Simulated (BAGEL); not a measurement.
**C2HF2P (SMILES FC(F)C#P) at HF/6-31G(d) (density fitting with qzvpp-jkfit, spherical functions)**

Aim: the energy change on altering one bond length of C2HF2P at HF/6-31G* (density fitting with qzvpp-jkfit, spherical functions), from 2 runs. 

The results are computed with BAGEL 1.2.2.

7 further runs of the same task are left out: 7 that didn't finish.

## Step 1: Starting point

C2HF2P: 6 atoms, total charge 0, spin state singlet. As SMILES, `FC(F)C#P`. Geometry: relaxed at GFN2-xTB.

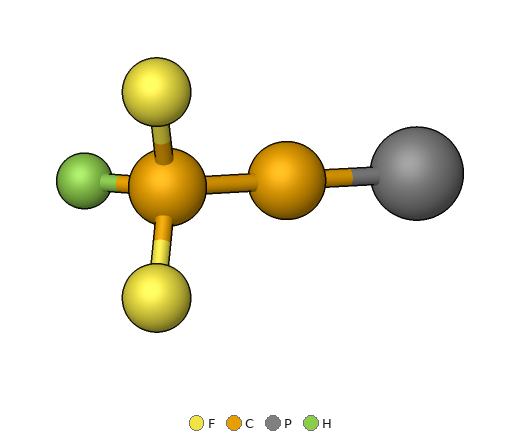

Viewed from a chosen angle; fluorine yellow, carbon amber, phosphorus grey, hydrogen green.

## Step 2: A single-point energy at HF/6-31G(d) (density fitting with qzvpp-jkfit, spherical functions)

job.json

```json
{ "bagel" : [

{
  "title" : "molecule",
  "basis" : "6-31gs.json",
  "df_basis" : "qzvpp-jkfit",
  "angstrom" : true,
  "geometry" : [
    { "atom" : "F", "xyz" : [   -0.676980,   -1.440380,    0.123640 ] },
    { "atom" : "C", "xyz" : [    0.003640,   -0.295290,    0.410240 ] },
    { "atom" : "F", "xyz" : [    1.288260,   -0.673090,    0.659530 ] },
    { "atom" : "C", "xyz" : [   -0.072750,    0.657640,   -0.676220 ] },
    { "atom" : "P", "xyz" : [   -0.130930,    1.643580,   -1.870360 ] },
    { "atom" : "H", "xyz" : [   -0.411230,    0.107530,    1.353160 ] }
  ]
},
{
  "title" : "hf"
},
{
  "title" : "print",
  "file" : "orbitals.molden",
  "orbitals" : true
}

]}
```

The basis set 6-31G* is read from a file made from the Basis Set Exchange's data (not shown).

Launch:

```sh
$ BAGEL_NUM_THREADS=1 BAGEL job.json > job.out
```

Standard output:

```text
* using 1 threads per process

  ===============================================================
  ===============================================================

  *** Geometry ***

  { "atom" : "F", "xyz" : [     -1.279307,     -2.721924,      0.233646 ] },
  { "atom" : "C", "xyz" : [      0.006879,     -0.558017,      0.775241 ] },
  { "atom" : "F", "xyz" : [      2.434459,     -1.271956,      1.246331 ] },
  { "atom" : "C", "xyz" : [     -0.137478,      1.242759,     -1.277871 ] },
  { "atom" : "P", "xyz" : [     -0.247422,      3.105916,     -3.534468 ] },
  { "atom" : "H", "xyz" : [     -0.777112,      0.203202,      2.557102 ] },

  Number of auxiliary basis functions:      450

  Since a DF basis is specified, we compute 2- and 3-index integrals:
    o Being stored without compression. Storage requirement is 0.021 GB

  Number of basis functions:       76
  Number of electrons      :       46

    * METHOD: MOLECULE                             0.17

  *** RHF ***

  === Nuclear Repulsion ===
   195.8508312618

      * DIIS with orbital gradients will be used.

  === RHF iteration (6-31gs.json) ===
      0       -615.65436493          0.02028786           0.04
      1       -615.78385638          0.01227152           0.04
      2       -615.84080221          0.00142257           0.04
      3       -615.84237707          0.00038936           0.04
      4       -615.84244571          0.00019310           0.04
      5       -615.84246758          0.00003768           0.04
      6       -615.84246907          0.00000974           0.04
      7       -615.84246916          0.00000309           0.04
      8       -615.84246918          0.00000110           0.04
      9       -615.84246918          0.00000048           0.04
     10       -615.84246918          0.00000021           0.04
     11       -615.84246918          0.00000013           0.04
     12       -615.84246918          0.00000008           0.04
     13       -615.84246918          0.00000003           0.04
     14       -615.84246918          0.00000001           0.05
     15       -615.84246918          0.00000001           0.04
    * SCF iteration converged.

    * Permanent dipole moment:
           (    0.297299,    -0.755541,    -0.014588) a.u.

    * METHOD: HF                                   0.79

    * METHOD: PRINT                                0.01

  ===============================================================
```

Run time: 1.2 s. Hardware: 1 thread of Arm Neoverse V2, shared host; peak memory 0.1 GiB.

## Step 3: The distorted shape

job.json

```json
{ "bagel" : [

{
  "title" : "molecule",
  "basis" : "6-31gs.json",
  "df_basis" : "qzvpp-jkfit",
  "angstrom" : true,
  "geometry" : [
    { "atom" : "F", "xyz" : [   -0.607166,   -2.623481,    1.556575 ] },
    { "atom" : "C", "xyz" : [    0.073454,   -1.478391,    1.843175 ] },
    { "atom" : "F", "xyz" : [    1.358074,   -1.856191,    2.092465 ] },
    { "atom" : "C", "xyz" : [   -0.002936,   -0.525461,    0.756715 ] },
    { "atom" : "P", "xyz" : [   -0.130930,    1.643580,   -1.870360 ] },
    { "atom" : "H", "xyz" : [   -0.341416,   -1.075571,    2.786095 ] }
  ]
},
{
  "title" : "hf",
  "charge" : 0
},
{
  "title" : "print",
  "file" : "orbitals.molden",
  "orbitals" : true
}

]}
```

The basis set 6-31G* is read from a file made from the Basis Set Exchange's data (not shown).

Launch:

```sh
$ BAGEL_NUM_THREADS=1 BAGEL job.json > job.out
```

Standard output:

```text
* using 1 threads per process

  ===============================================================
  ===============================================================

  *** Geometry ***

  { "atom" : "F", "xyz" : [     -1.147377,     -4.957661,      2.941500 ] },
  { "atom" : "C", "xyz" : [      0.138808,     -2.793754,      3.483096 ] },
  { "atom" : "F", "xyz" : [      2.566388,     -3.507693,      3.954186 ] },
  { "atom" : "C", "xyz" : [     -0.005548,     -0.992977,      1.429984 ] },
  { "atom" : "P", "xyz" : [     -0.247422,      3.105916,     -3.534468 ] },
  { "atom" : "H", "xyz" : [     -0.645183,     -2.032535,      5.264957 ] },

  Number of auxiliary basis functions:      450

  Since a DF basis is specified, we compute 2- and 3-index integrals:
    o Being stored without compression. Storage requirement is 0.021 GB

  Number of basis functions:       76
  Number of electrons      :       46

    * METHOD: MOLECULE                             0.16

  *** RHF ***

  === Nuclear Repulsion ===
   159.7815666586

      * DIIS with orbital gradients will be used.

  === RHF iteration (6-31gs.json) ===
      0       -615.16670874          0.02433956           0.05
      1       -613.81599192          0.04889159           0.05
      2       -615.27098700          0.01312138           0.05
      3       -615.43120255          0.00208392           0.05
      4       -615.44253924          0.00213304           0.05
      5       -615.44961488          0.00278111           0.05
      6       -615.45347104          0.00289474           0.05
      7       -615.45247173          0.00185168           0.05
      8       -615.45944439          0.00051165           0.05
      9       -615.46030330          0.00010955           0.04
     10       -615.46033635          0.00007060           0.04
     11       -615.46035325          0.00005922           0.04
     12       -615.46036863          0.00004226           0.07
     13       -615.46038952          0.00003681           0.05
     14       -615.46040672          0.00003286           0.05
     15       -615.46043657          0.00002830           0.04
[... 34 lines of this table left out ...]
     50       -615.46046655          0.00000002           0.05
     51       -615.46046655          0.00000002           0.04
     52       -615.46046655          0.00000002           0.04
     53       -615.46046655          0.00000002           0.04
     54       -615.46046655          0.00000001           0.04
     55       -615.46046655          0.00000001           0.04
     56       -615.46046655          0.00000001           0.04
     57       -615.46046655          0.00000001           0.04
    * SCF iteration converged.

    * Permanent dipole moment:
           (    0.294726,    -0.708101,    -0.075897) a.u.

    * METHOD: HF                                   2.79

    * METHOD: PRINT                                0.01

  ===============================================================
```

Wall time 3.3 s (1 thread of Arm Neoverse V2, shared host); peak memory 0.099 GiB.

## Step 4: Outcome

At HF/6-31G* (density fitting with qzvpp-jkfit, spherical functions):

```
                                                         quantity          value
                                        first shape: total energy  -615.84247 Eh
                                       first shape: dipole moment         2.06 D
                                         first shape: HOMO energy      -10.75 eV
                                         first shape: LUMO energy        1.61 eV
                                       first shape: HOMO–LUMO gap       12.35 eV
                                    distorted shape: total energy  -615.46047 Eh
                                   distorted shape: dipole moment         1.96 D
                                     distorted shape: HOMO energy       -6.82 eV
                                     distorted shape: LUMO energy       -2.54 eV
                                   distorted shape: HOMO–LUMO gap        4.28 eV
energy change with the C4–P5 bond stretched from 1.550 to 3.409 Å      10.395 eV
```

**Reading.** One bond (distorted shape) is far stretched, which a spin-restricted single reference describes badly; a broken-symmetry solution may lie lower. With the C4–P5 bond stretched from 1.550 to 3.409 Å the energy rises by 10.39 eV (240 kcal/mol). The first shape isn't relaxed at this level, so the change isn't measured from a minimum. A restricted reference can't describe the breaking bond well at this length.
